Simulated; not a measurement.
# NbBS$_{4}$: what the fields show

```
Nb B S
1.0
     7.13027    0.00000    0.00000
     0.00000    0.00000   -7.13027
     0.00000    7.13027    0.00000
Nb B S
4 4 16
Direct
  0.25000 0.75000 0.25000
  0.75000 0.75000 0.75000
  0.75000 0.25000 0.25000
  0.25000 0.25000 0.75000
  0.50000 0.50000 0.00000
  0.00000 0.50000 0.50000
  0.00000 0.00000 0.00000
  0.50000 0.00000 0.50000
  0.62366 0.87634 0.12366
  0.12366 0.87634 0.62366
  0.12366 0.37634 0.12366
  0.62366 0.37634 0.62366
  0.87634 0.87634 0.37634
  0.37634 0.87634 0.87634
  0.37634 0.37634 0.37634
  0.87634 0.37634 0.87634
  0.87634 0.62366 0.12366
  0.37634 0.62366 0.62366
  0.37634 0.12366 0.12366
  0.87634 0.12366 0.62366
  0.62366 0.62366 0.37634
  0.12366 0.62366 0.87634
  0.12366 0.12366 0.37634
  0.62366 0.12366 0.87634
```

Space group F-43m; a cell that goes back to a database of computed crystals (as listed there, or changed since), not necessarily the ambient phase; started from the NdInCu4-216 prototype, which need not be the ambient phase.

All numbers below come from DFT, r2SCAN+rVV10, plane waves, PAW.

The density is the valence pseudo-density of a PAW calculation; it isn't the true density close to the nuclei.

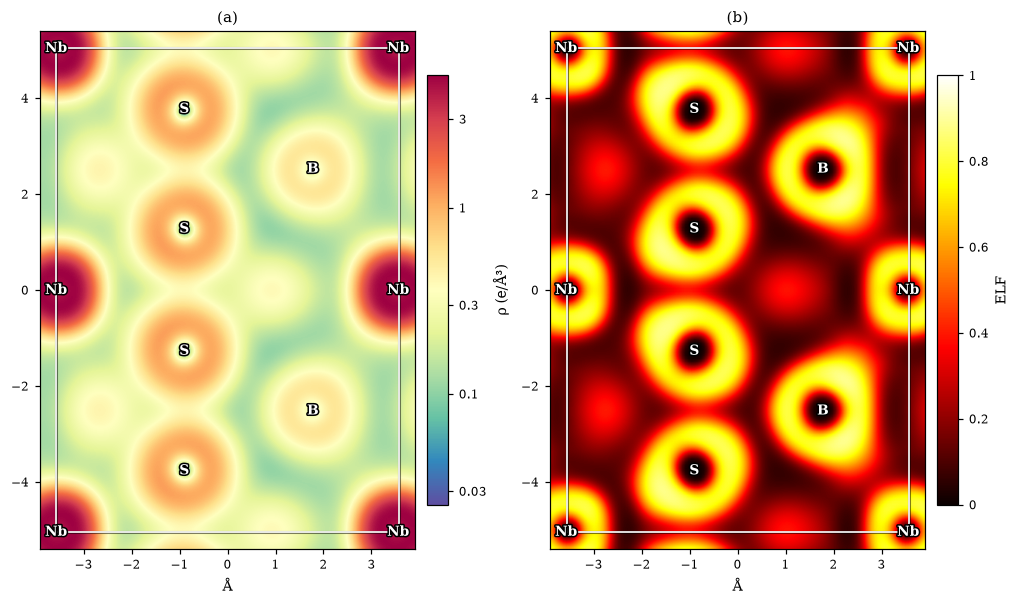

Figure 1. (a) valence charge density (pseudo); (b) electron localisation function on the (011) plane of the conventional cell.

Q: What does the map show?

A: The section cuts through Nb, B and S sites. Nb–S (2.95 Å): the density is about 0.2 e/Å³ at the midpoint; the ELF peaks at about 0.90 in the valence shell of S, 0.8 Å from its nucleus, and drops to about 0.10 between the two atoms. Nb–B (3.09 Å): ρ is about 0.17 e/Å³ halfway; the ELF is about 0.40 at the midpoint and 0.30 at its lowest between the atoms: no shared electron pair shows on this line. Between the atoms the lowest density in this plane is 0.1 e/Å³. The features right at Nb lie inside the PAW spheres, where the map follows smoothed inner orbitals and isn't to be read closely.

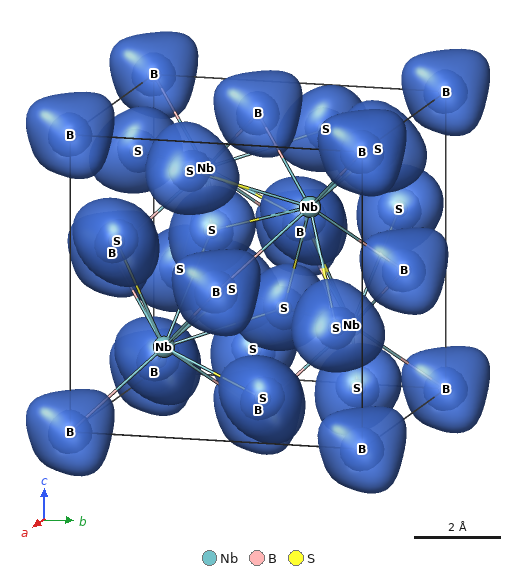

Figure 2. Isosurface of the ELF at 0.65 (blue), seen slightly off an axis. Only the valence region is drawn (cores and ρ < 0.01 e/Å³ removed). Sticks mark near contacts.

Q: Identify the bonds, lone pairs and shells in this picture.

A: The ELF exceeds this value in four regions wrapped around B (the valence shell of each) and 16 regions wrapped around S (the valence shell of each), counted in one cell of 24 atoms. Any copies at cell faces, edges or corners count once.

Cost: the r2SCAN+rVV10 relaxation behind this (6 atoms in its input) took 98 s of wall time on 2 threads of Intel Xeon at 2.5 GHz (Skylake/Cascade Lake), with a peak memory of 0.78 GiB. Command: `dft run input.yaml --threads 2 --pin off --max-ram 2211MiB --backend cpu --events-out ev --progress --plain --runs-dir out`. The host was shared, and the program was a development build.
